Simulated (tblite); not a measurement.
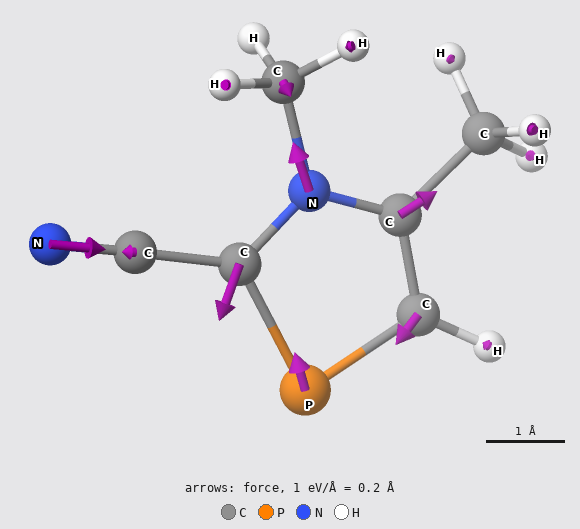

Starting geometry of C6H7N2P with the computed forces as purple arrows. A ball-and-stick model, seen at a tilt.

All numbers below come from GFN2-xTB geometry optimisation, gas phase (tblite). 

### Is this structure relaxed? If not, where do the atoms go?

It isn't relaxed: the largest force vector, on a C atom, is 3.94 eV/Å. The final displacements have little in common with the starting forces (cosine between the two patterns 0.20). The energy falls by 0.937 eV in 84 geometry steps. An H atom moves most after the best rigid fit: 0.56 Å. Largest moves by element: H 0.56 Å, N 0.23 Å, C 0.17 Å, P 0.14 Å. Some distances before and after: C–P 1.941 → 1.741 Å, C–C 1.456 → 1.393 Å, C–N 1.497 → 1.439 Å, C–N 1.317 → 1.369 Å. Bond angles that change, for instance: P–C–N 105.6° → 113.4°, C–C–C 120.5° → 126.6°, C–N–C 118.9° → 113.0°. Groups turn about C–C by about 30°, C–N by about 25°. Cost: 0.57 s on 1 thread of Arm Neoverse V1, with other jobs on the host.
